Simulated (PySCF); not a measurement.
**Two runs on C₂H₈SSi**

System: C₂H₈SSi, SMILES C[SiH2]SC.
Method of run A: GIAO PBE0/pcSseg-2 NMR shielding, non-relativistic, gas phase (PySCF 2.14.0).

The geometry comes from this level: PBE0-D3(BJ)/def2-SVP. Text and figures count atoms from 1; the logs count them from 0 in places.

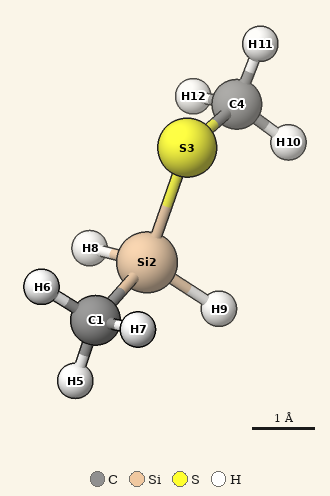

Figure 1. The structure as given in the input (ball-and-stick view, seen at an oblique angle; atoms are numbered from 1 in the order of the input). Bond lengths as drawn: C–H 1.10 Å, C–S 1.82 Å, C–Si 1.87 Å, H–Si 1.50 Å and S–Si 2.14 Å.

**Input, run A**
```
{"job": {"kind": "nmr", "xc": "PBE0", "basis": "pcSseg-2", "pop": false}, "charge": 0, "multiplicity": 1}
C     -2.170328     0.192049    -0.112414
Si    -0.400779    -0.407467    -0.233715
S      0.845990     1.083221     0.673125
C      2.470896     0.281467     0.486023
H     -2.860218    -0.553890    -0.536145
H     -2.301406     1.135556    -0.663133
H     -2.448395     0.361640     0.938807
H     -0.000094    -0.621152    -1.661607
H     -0.221486    -1.716975     0.472129
H      2.511792    -0.673553     1.029297
H      3.215308     0.964079     0.918342
H      2.718979     0.116339    -0.572458
```

The first line tells a small driver script what to run in PySCF; the rest is the geometry in Å.

Command:
```bash
OMP_NUM_THREADS=1 python <driver script> task.json out
```

Hardware: 1 CPU thread, shared host.

**Output (run A)**
```
coarse grid: 10384 points
cycle   1  E = -768.4031996707  dE = -1.595e-02  |g| = 3.628e-01  |ddm| = 2.320e+00
cycle   2  E = -768.3986759385  dE =  4.524e-03  |g| = 3.804e-01  |ddm| = 5.861e-01
cycle   3  E = -768.4363288977  dE = -3.765e-02  |g| = 3.291e-02  |ddm| = 3.111e-01
cycle   4  E = -768.4365568011  dE = -2.279e-04  |g| = 9.275e-03  |ddm| = 3.172e-02
cycle   5  E = -768.4365760388  dE = -1.924e-05  |g| = 3.335e-03  |ddm| = 1.065e-02
cycle   6  E = -768.4365784540  dE = -2.415e-06  |g| = 8.508e-04  |ddm| = 2.731e-03
final grid: 89064 points
cycle   7  E = -768.4458538922  dE = -5.877e-05  |g| = 8.169e-03  |ddm| = 2.845e-02
cycle   8  E = -768.4458447846  dE =  9.108e-06  |g| = 1.005e-02  |ddm| = 1.127e-02
cycle   9  E = -768.4458692720  dE = -2.449e-05  |g| = 5.556e-04  |ddm| = 6.851e-03
cycle  10  E = -768.4458693352  dE = -6.319e-08  |g| = 2.421e-04  |ddm| = 6.695e-04
cycle  11  E = -768.4458693499  dE = -1.469e-08  |g| = 5.921e-05  |ddm| = 2.124e-04
cycle  12  E = -768.4458693508  dE = -8.811e-10  |g| = 8.724e-06  |ddm| = 4.886e-05
converged SCF energy = -768.4458693508

GIAO shielding tensors (ppm)
atom      isotropic    diamagn.    paramagn.     s11        s22        s33       span
  0 C      190.323     246.249     -55.925    185.986    188.882    196.102     10.116
  1 Si     359.121     879.768    -520.647    322.173    333.679    421.512     99.339
  2 S      693.992    1058.558    -364.566    602.176    605.923    873.879    271.703
  3 C      169.431     242.452     -73.021    157.965    160.759    189.570     31.605
  4 H       30.933      28.936       1.998     26.569     27.465     38.766     12.197
  5 H       30.791      30.011       0.779     26.281     28.833     37.257     10.976
  6 H       30.807      30.020       0.787     26.244     28.971     37.206     10.962
  7 H       26.462      30.197      -3.735     23.203     24.866     31.317      8.114
  8 H       26.479      30.231      -3.752     23.244     24.914     31.280      8.036
  9 H       29.206      29.383      -0.178     23.748     27.104     36.766     13.017
 10 H       29.195      28.013       1.182     23.586     26.480     37.520     13.934
 11 H       29.207      29.411      -0.204     23.745     27.093     36.785     13.040
```

Run B used a changed input.

**The two runs side by side**

```csv
quantity,run A,run B
outcome,converged,converged
total energy (hartree),−768.445869,−778.212199
HOMO (eV),−6.80,−7.84
LUMO (eV),−0.05,−1.62
dipole moment (D),0.97,0.94
shielding of C1 (ppm),190.3,176.5
shielding of Si2 (ppm),359.1,344.0
shielding of S3 (ppm),694.0,631.6
shielding of C4 (ppm),169.4,154.3
shielding of H8 (ppm),26.5,27.4
shielding of H9 (ppm),26.5,27.5
shielding of H11 (ppm),29.2,29.7
SCF iterations,12,14
basis functions,270,270
wall time (shared host),52 s,56 s
```

Which change of the input explains these differences?

The change (lines with − go, lines with + come):
```diff
-"xc": "PBE0"
+"xc": "WP04"
```

The total energies belong to different methods, so their difference says nothing on which is more stable or more accurate. The HOMO goes from −6.80 to −7.84 eV. The LUMO goes from −0.05 to −1.62 eV. Of all shieldings, the largest change is that of S3, by −62.4 ppm. The functional changes from PBE0 to WP04. Exact exchange removes part of the self-interaction error of semilocal functionals, which pushes filled and empty levels apart. The SCF takes 14 iterations against 12.

**Output (run B)**
```
coarse grid: 10384 points
cycle   1  E = -778.1069620023  dE = -5.582e-02  |g| = 6.190e-01  |ddm| = 2.312e+00
cycle   2  E = -778.0588599237  dE =  4.810e-02  |g| = 7.272e-01  |ddm| = 1.005e+00
cycle   3  E = -778.1983947319  dE = -1.395e-01  |g| = 6.563e-02  |ddm| = 5.888e-01
cycle   4  E = -778.1993338599  dE = -9.391e-04  |g| = 2.031e-02  |ddm| = 7.267e-02
cycle   5  E = -778.1994214597  dE = -8.760e-05  |g| = 7.997e-03  |ddm| = 2.676e-02
cycle   6  E = -778.1994382481  dE = -1.679e-05  |g| = 2.238e-03  |ddm| = 7.568e-03
cycle   7  E = -778.1994394437  dE = -1.196e-06  |g| = 5.200e-04  |ddm| = 1.598e-03
final grid: 89064 points
cycle   8  E = -778.2121842768  dE = -9.254e-05  |g| = 7.950e-03  |ddm| = 3.555e-02
cycle   9  E = -778.2121707309  dE =  1.355e-05  |g| = 1.070e-02  |ddm| = 1.016e-02
cycle  10  E = -778.2121989469  dE = -2.822e-05  |g| = 8.118e-04  |ddm| = 6.668e-03
cycle  11  E = -778.2121990766  dE = -1.297e-07  |g| = 4.241e-04  |ddm| = 1.134e-03
cycle  12  E = -778.2121991221  dE = -4.554e-08  |g| = 1.089e-04  |ddm| = 3.861e-04
cycle  13  E = -778.2121991249  dE = -2.763e-09  |g| = 2.081e-05  |ddm| = 8.294e-05
cycle  14  E = -778.2121991250  dE = -1.008e-10  |g| = 4.217e-06  |ddm| = 1.828e-05
converged SCF energy = -778.2121991250

GIAO shielding tensors (ppm)
atom      isotropic    diamagn.    paramagn.     s11        s22        s33       span
  0 C      176.541     245.296     -68.755    172.894    175.352    181.378      8.484
  1 Si     343.953     882.241    -538.288    311.291    318.738    401.830     90.539
  2 S      631.582    1062.826    -431.244    528.753    534.651    831.340    302.586
  3 C      154.260     241.425     -87.165    142.511    144.968    175.302     32.792
  4 H       31.310      29.204       2.107     27.442     28.118     38.370     10.928
  5 H       31.206      30.456       0.750     27.118     29.500     37.001      9.882
  6 H       31.218      30.460       0.758     27.078     29.631     36.946      9.868
  7 H       27.441      31.399      -3.959     24.273     25.951     32.099      7.826
  8 H       27.457      31.426      -3.970     24.305     25.999     32.066      7.761
  9 H       29.613      29.867      -0.254     24.575     27.560     36.704     12.129
 10 H       29.684      27.976       1.709     24.579     27.011     37.463     12.884
 11 H       29.616      29.913      -0.297     24.573     27.553     36.723     12.149
```

Hardware used for the timed runs behind this: one thread of Arm Neoverse N1. The machines were shared with other jobs.
